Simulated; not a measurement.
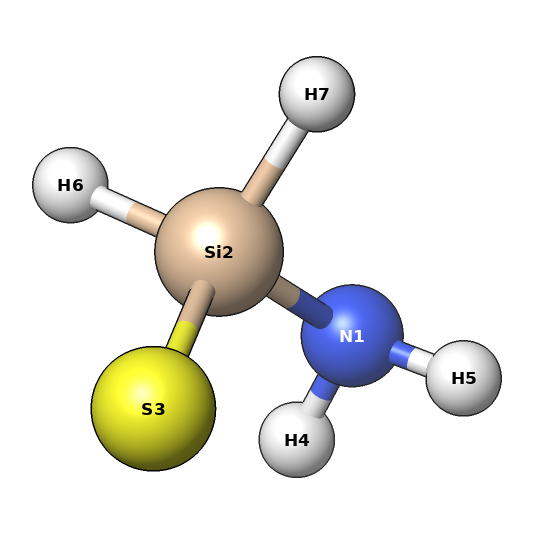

Numbered structure. Charge −1, singlet. The geometry was computed by an optimisation with PBE0-D4/def2-TZVPD. No frequency run is at hand to confirm it as a minimum.

Which atoms are bonded, and how long are the bonds?

```
  bond  length (Å)
N1–Si2       1.779
 N1–H4       1.015
 N1–H5       1.015
Si2–S3       2.042
Si2–H6       1.510
Si2–H7       1.510
```

Cost: the PBE0-D4/def2-TZVPD run behind this (7 atoms in its input) took 23 s (wall time) on 2 threads of Arm Neoverse V1. The host was shared with other jobs. The program was a development build.
